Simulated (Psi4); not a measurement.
# Run report: BH3SCl2, interaction calculation (part 1 of 2)

BH3SCl2, computed with M06-2X/cc-pVDZ, RKS (Psi4 1.11).

The geometry comes from this level: GFN2-xTB.

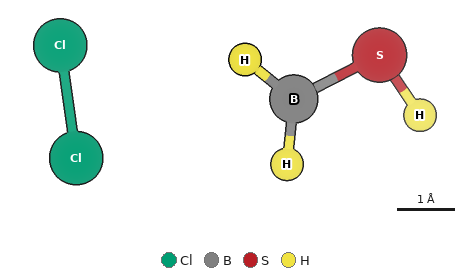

*The structure (ball-and-stick view, seen on its broad side).*

Bond lengths as drawn: B–H 1.17 Å, B–S 1.75 Å, Cl–Cl 2.02 Å and H–S 1.33 Å.

Input file (job.in):
```
memory 1600 mb

molecule m {
  0 1
  Cl    -1.643630    -2.249980     1.724520
  Cl    -3.158870    -1.373520     0.726070
  --
  0 1
  B      0.534000     0.514690    -0.154440
  S      1.191840     1.560720    -1.395260
  H     -0.604770     0.627080     0.071300
  H      1.217810    -0.247430     0.404640
  H      2.463620     1.168440    -1.376840
  symmetry c1
  no_reorient
  no_com
}

set {
  basis     cc-pVDZ
  reference rks
}

E, wfn = energy("m06-2x", bsse_type='nocp', return_wfn=True)
print_variables()
```

Hardware: 1 thread of AMD EPYC (Zen 5), 24 GiB of memory available, shared host.

Run as:
```bash
psi4 job.in job.out -n 1
```

Output:
```
Psi4 1.11 release

  //>>>>>>>>>>>>>>>>>>>>>>>>>>>>>>>>>>>//
  //   ManyBody Setup: N-Body Levels 2 //
  //<<<<<<<<<<<<<<<<<<<<<<<<<<<<<<<<<<<//

    Model chemistry "(auto)" (§A):          3
        Number of 1-body computations:      2 (nocp: 2, cp: 0, vmfc_compute: 0)
        Number of 2-body computations:      1 (nocp: 1, cp: 0, vmfc_compute: 0)

    -----------------------------------------------------------------------
                               Psi4 1.11 release

    h
    h
    h

    -----------------------------------------------------------------------

    Memory:     1.5 GiB
    Threads:    1
                ecpint, einsums, f̶o̶r̶t̶e̶, gauxc, gcp, g̶d̶m̶a̶, geometric, g̶p̶u̶_̶d̶f̶c̶c̶,
                i̶n̶t̶e̶g̶r̶a̶t̶o̶r̶x̶x̶, i̶p̶i̶, libefp, m̶d̶i̶, m̶p̶2̶d̶, m̶r̶c̶c̶, ooo,
                o̶p̶e̶n̶f̶e̶r̶m̶i̶o̶n̶p̶s̶i̶4̶, pcmsolver, p̶s̶i̶4̶f̶o̶c̶k̶c̶i̶, p̶s̶i̶x̶a̶s̶,
                p̶y̶e̶i̶n̶s̶u̶m̶s̶, r̶e̶s̶p̶, s̶i̶m̶i̶n̶t̶, s̶n̶s̶m̶p̶2̶,
                v̶2̶r̶d̶m̶_̶c̶a̶s̶s̶c̶f̶

   => Loading Basis Set <=

    Name: CC-PVDZ
    Role: ORBITAL
    Keyword: BASIS

         ---------------------------------------------------------
                                   SCF
                              RKS Reference
                        1 Threads,   1525 MiB Core
         ---------------------------------------------------------

  ==> Geometry <==

    Molecular point group: c1
    Full point group: C1

    Geometry (in Bohr), charge = 0, multiplicity = 1:

       Center              X                  Y                   Z               Mass
    ------------   -----------------  -----------------  -----------------  -----------------
         CL          -3.106010551586    -4.251845987758     3.258870497874    34.968852682000
         CL          -5.969399165925    -2.595576627839     1.372073447911    34.968852682000

  Running in c1 symmetry.

  Rotational constants: A =      0.24168  B =      0.02281  C =      0.02084 [cm^-1]
  Rotational constants: A =   7245.30583  B =    683.79453  C =    624.82505 [MHz]
  Nuclear repulsion =   75.889294156229511

  Charge       = 0
  Multiplicity = 1
  Electrons    = 34
  Nalpha       = 17
  Nbeta        = 17

  ==> Algorithm <==

  SCF Algorithm Type is DF.
  DIIS enabled.
  MOM disabled.
  Fractional occupation disabled.
  Guess Type is SAD.
  Energy threshold   = 1.00e-06
  Density threshold  = 1.00e-06
  Integral threshold = 1.00e-12

  ==> Primary Basis <==

  Basis Set: CC-PVDZ
    Blend: CC-PVDZ
    Number of shells: 16
    Number of basis functions: 36
    Number of Cartesian functions: 38
    Spherical Harmonics?: true
    Max angular momentum: 2

  ==> DFT Potential <==

   => LibXC <=

    Version 7.1.2

   => Composite Functional: M06-2X <=

    Deriv               =              1
    GGA                 =           TRUE
    Meta                =           TRUE

    Exchange Hybrid     =           TRUE
    MP2 Hybrid          =          FALSE

   => Exchange Functionals <=

    1.0000   XC_HYB_MGGA_X_M06_2X

   => Exact (HF) Exchange <=

    0.5400               HF

   => Correlation Functionals <=

    1.0000   XC_MGGA_C_M06_2X

   => LibXC Density Thresholds  <==

    XC_MGGA_C_M06_2X:  1.00E-12
    XC_HYB_MGGA_X_M06_2X:  1.00E-15

   => Molecular Quadrature <=

    Radial Scheme          =       TREUTLER
    Pruning Scheme         =           NONE
    Nuclear Scheme         =       TREUTLER

    Blocking Scheme        =         OCTREE
    BS radius alpha        =              1
    Pruning alpha          =              1
    Radial Points          =             75
    Spherical Points       =            302
    Total Points           =          39646
    Total Blocks           =            376
    Max Points             =            255
    Max Functions          =             36
    Weights Tolerance      =       1.00E-15

   => Loading Basis Set <=

    Name: (CC-PVDZ AUX)
    Role: JKFIT
    Keyword: DF_BASIS_SCF

  ==> Integral Setup <==

  DFHelper Memory: AOs need 0.003 GiB; user supplied 1.017 GiB.
  SCF_SUBTYPE=INCORE selected. In-core MEM_DF algorithm will be used.
  Using in-core AOs.

  ==> MemDFJK: Density-Fitted J/K Matrices <==

    J tasked:                   Yes
    K tasked:                   Yes
    wK tasked:                   No
    Memory [MiB]:              1041
    Algorithm:                 Core
    Schwarz Cutoff:           1E-12
    Mask sparsity (%):       0.0000
    Fitting Condition:        1E-10

   => Auxiliary Basis Set <=

  Basis Set: (CC-PVDZ AUX)
    Blend: CC-PVDZ-JKFIT
    Number of shells: 72
    Number of basis functions: 224
    Number of Cartesian functions: 260
    Spherical Harmonics?: true
    Max angular momentum: 3

  Cached 100.0% of DFT collocation blocks in 0.100 [GiB].

  Minimum eigenvalue in the overlap matrix is 3.4006665538E-02.
  Reciprocal condition number of the overlap matrix is 1.3087702091E-02.
    Using symmetric orthogonalization.

  ==> Pre-Iterations <==

  SCF Guess: Superposition of Atomic Densities via on-the-fly atomic UHF (no occupation information).

   -------------------------
    Irrep   Nso     Nmo
   -------------------------
     A         36      36
   -------------------------
    Total      36      36
   -------------------------

  ==> Iterations <==

                           Total Energy        Delta E     RMS |[F,P]|

   @DF-RKS iter SAD:  -920.22665794581758   -9.20227e+02   0.00000e+00
   @DF-RKS iter   1:  -920.31939250717267   -9.27346e-02   3.50082e-03 ADIIS/DIIS
   @DF-RKS iter   2:  -920.32554514670699   -6.15264e-03   1.66302e-03 ADIIS/DIIS
   @DF-RKS iter   3:  -920.32731668454244   -1.77154e-03   2.66553e-04 ADIIS/DIIS
   @DF-RKS iter   4:  -920.32736436820051   -4.76837e-05   5.56091e-05 DIIS
   @DF-RKS iter   5:  -920.32736662908621   -2.26089e-06   2.91271e-06 DIIS
   @DF-RKS iter   6:  -920.32736663839432   -9.30811e-09   1.67158e-07 DIIS
  Energy and wave function converged.

  ==> Post-Iterations <==

   Electrons on quadrature grid:
      Ntotal   =   34.0000004557 ; deviation = 4.557e-07

    Orbital Energies [Eh]
    ---------------------

    Doubly Occupied:

       1A   -102.716103     2A   -102.716102     3A     -9.859990
       4A     -9.859981     5A     -7.583719     6A     -7.583580
       7A     -7.572536     8A     -7.572536     9A     -7.572530
      10A     -7.572530    11A     -1.032873    12A     -0.860981
      13A     -0.524440    14A     -0.474555    15A     -0.474555
      16A     -0.368636    17A     -0.368636

    Virtual:

      18A     -0.076877    19A      0.473559    20A      0.525756
      21A      0.549863    22A      0.549863    23A      0.603190
      24A      0.604278    25A      0.604278    26A      0.614586
      27A      0.614586    28A      0.739382    29A      0.739609
      30A      0.775286    31A      0.791788    32A      0.791975
      33A      0.853777    34A      0.957615    35A      0.957615
      36A      1.387806

    Final Occupation by Irrep:
              A
    DOCC [    17 ]
    NA   [    17 ]
    NB   [    17 ]

  @DF-RKS Final Energy:  -920.32736663839432

   => Energetics <=

    Nuclear Repulsion Energy =             75.8892941562295107
    One-Electron Energy =               -1421.4097245918937915
    Two-Electron Energy =                 451.9068629137405537
    DFT Exchange-Correlation Energy =     -26.7137991164704971
    Empirical Dispersion Energy =           0.0000000000000000
    VV10 Nonlocal Energy =                  0.0000000000000000
    Total Energy =                       -920.3273666383943237

Computation Completed

Properties will be evaluated at   0.000000,   0.000000,   0.000000 [a0]

Properties computed using the SCF density matrix

 Multipole Moments:

 ------------------------------------------------------------------------------------
     Multipole            Electronic (a.u.)      Nuclear  (a.u.)        Total (a.u.)
 ------------------------------------------------------------------------------------

 L = 1.  Multiply by 2.5417464519 to convert [e a0] to [Debye]
 Dipole X            :        154.2819652         -154.2819652            0.0000000
 Dipole Y            :        116.4061845         -116.4061845            0.0000000
 Dipole Z            :        -78.7260471           78.7260471            0.0000000
 Magnitude           :                                                    0.0000000

 ------------------------------------------------------------------------------------

	total time  =          1 seconds =       0.02 minutes

    Psi4 run time: 0:00:00.93

    -----------------------------------------------------------------------
                               Psi4 1.11 release

    h
    h
    h

    -----------------------------------------------------------------------

    Memory:     1.5 GiB
    Threads:    1
                ecpint, einsums, f̶o̶r̶t̶e̶, gauxc, gcp, g̶d̶m̶a̶, geometric, g̶p̶u̶_̶d̶f̶c̶c̶,
                i̶n̶t̶e̶g̶r̶a̶t̶o̶r̶x̶x̶, i̶p̶i̶, libefp, m̶d̶i̶, m̶p̶2̶d̶, m̶r̶c̶c̶, ooo,
                o̶p̶e̶n̶f̶e̶r̶m̶i̶o̶n̶p̶s̶i̶4̶, pcmsolver, p̶s̶i̶4̶f̶o̶c̶k̶c̶i̶, p̶s̶i̶x̶a̶s̶,
                p̶y̶e̶i̶n̶s̶u̶m̶s̶, r̶e̶s̶p̶, s̶i̶m̶i̶n̶t̶, s̶n̶s̶m̶p̶2̶,
                v̶2̶r̶d̶m̶_̶c̶a̶s̶s̶c̶f̶

  ==> Geometry <==

    Molecular point group: c1
    Full point group: C1

    Geometry (in Bohr), charge = 0, multiplicity = 1:

       Center              X                  Y                   Z               Mass
    ------------   -----------------  -----------------  -----------------  -----------------
         B            1.009113750995     0.972623139512    -0.291849302816    11.009305360000
         S            2.252251185366     2.949333358525    -2.636659273806    31.972071174400
         H           -1.142849668893     1.185009458752     0.134737472745     1.007825032230
         H            2.301327372844    -0.467574935222     0.764658779405     1.007825032230
         H            4.655567077200     2.208031594030    -2.601850518575     1.007825032230

  Running in c1 symmetry.

  Rotational constants: A =      3.33238  B =      0.08447  C =      0.08309 [cm^-1]
  Rotational constants: A =  99902.27029  B =   2532.46109  C =   2491.02208 [MHz]
  Nuclear repulsion =   43.507557383623322

  Charge       = 0
  Multiplicity = 1
  Electrons    = 24
  Nalpha       = 12
  Nbeta        = 12

  ==> Primary Basis <==

  Basis Set: CC-PVDZ
    Blend: CC-PVDZ
    Number of shells: 23
    Number of basis functions: 47
    Number of Cartesian functions: 49
    Spherical Harmonics?: true
    Max angular momentum: 2

   => Molecular Quadrature <=

    Radial Scheme          =       TREUTLER
    Pruning Scheme         =           NONE
    Nuclear Scheme         =       TREUTLER

    Blocking Scheme        =         OCTREE
    BS radius alpha        =              1
    Pruning alpha          =              1
    Radial Points          =             75
    Spherical Points       =            302
    Total Points           =         108153
    Total Blocks           =            853
    Max Points             =            255
    Max Functions          =             47
    Weights Tolerance      =       1.00E-15

  ==> Integral Setup <==

  DFHelper Memory: AOs need 0.005 GiB; user supplied 0.759 GiB.
  SCF_SUBTYPE=INCORE selected. In-core MEM_DF algorithm will be used.
  Using in-core AOs.

  ==> MemDFJK: Density-Fitted J/K Matrices <==

    J tasked:                   Yes
    K tasked:                   Yes
    wK tasked:                   No
    Memory [MiB]:               777
    Algorithm:                 Core
    Schwarz Cutoff:           1E-12
    Mask sparsity (%):       0.0000
    Fitting Condition:        1E-10

   => Auxiliary Basis Set <=
```
